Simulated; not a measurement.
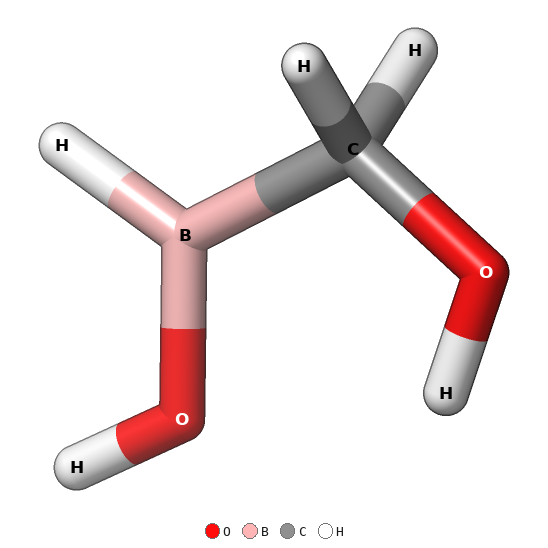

The structure as it stands in the input.

Input file:

```yaml
crystal:
  periodic: [false, false, false]
  atoms:
    - {symbol: O, position_ang: [-0.908559, 1.168360, -0.408612]}
    - {symbol: B, position_ang: [0.269606, 0.508745, -0.538082]}
    - {symbol: C, position_ang: [0.462964, -0.766959, 0.339629]}
    - {symbol: O, position_ang: [-0.618440, -1.104292, 1.183991]}
    - {symbol: H, position_ang: [-0.993305, 1.947104, -0.962410]}
    - {symbol: H, position_ang: [1.114320, 0.901308, -1.297370]}
    - {symbol: H, position_ang: [0.692339, -1.614366, -0.326984]}
    - {symbol: H, position_ang: [1.377803, -0.638113, 0.940938]}
    - {symbol: H, position_ang: [-1.308229, -0.447987, 1.051801]}
basis:
  gaussian: {orbitals: "6-31G*"}
hamiltonian: {xc: {name: revPBE}, dispersion: d3bj}
md: {timestep: 0.5 fs, n_steps: 30, ensemble: nvt_langevin, temperature: 500, initial_velocities: maxwell_boltzmann, friction: 0.01, seed: 21}
```

Command:

```sh
dft run in.yaml --threads 2 --pin off --events-out ev --progress --plain --max-ram 4352MiB
```

Result (its end):

```
mean field -5887.24825996 eV, -216.3523830332 hartree, gradient 1.2e-5 eV, S^2 0.000000; 1 other end points of the search recorded, 0 dependent functions left out
the calculation of the forces begins
reference -5887.24828771 eV, -216.3523840530 hartree; 16, 16 occupied and 54, 54 virtual orbitals, 806 factors
md step    30: t =    15.00 fs  T =   368.3 K  F+E_penalty+E_count = -5887.58379987 eV  E_kin = 0.428507 eV  (26 SCF iters, 3 dispersion substeps)
Total energy: -5887.58382762 eV, -216.3647149173 hartree
Atom 0 at    -0.880559     1.201716    -0.349082 Å, force     0.175099    -1.145010     0.705376 eV/Å
Atom 1 at     0.251640     0.471898    -0.614511 Å, force    -0.335646    -0.810840     0.756263 eV/Å
Atom 2 at     0.431374    -0.746312     0.357757 Å, force     1.121795    -0.661457     0.055162 eV/Å
Atom 3 at    -0.716766    -1.085276     1.165260 Å, force     0.616313     0.062746    -0.083013 eV/Å
Atom 4 at    -0.830357     1.995448    -0.846075 Å, force    -0.289258     1.909967    -1.160610 eV/Å
Atom 5 at     1.068941     0.746208    -1.434316 Å, force     0.228054     0.374358    -0.364650 eV/Å
Atom 6 at     0.833318    -1.668875    -0.155870 Å, force    -0.761778     0.325638     0.134058 eV/Å
Atom 7 at     1.399067    -0.498398     0.942086 Å, force    -0.885464     0.076172     0.098841 eV/Å
Atom 8 at    -1.176385    -0.234787     1.344409 Å, force     0.130885    -0.131573    -0.141426 eV/Å
Dipole moment:     0.102333     0.554487    -0.258157 e Å
```

Self-consistency was reached.

Time and hardware: the calculation behind this (9 atoms in its input) took 24 s of wall time on 2 threads of Arm Neoverse V2. The host was shared, so the time is rough. The program was a development build.
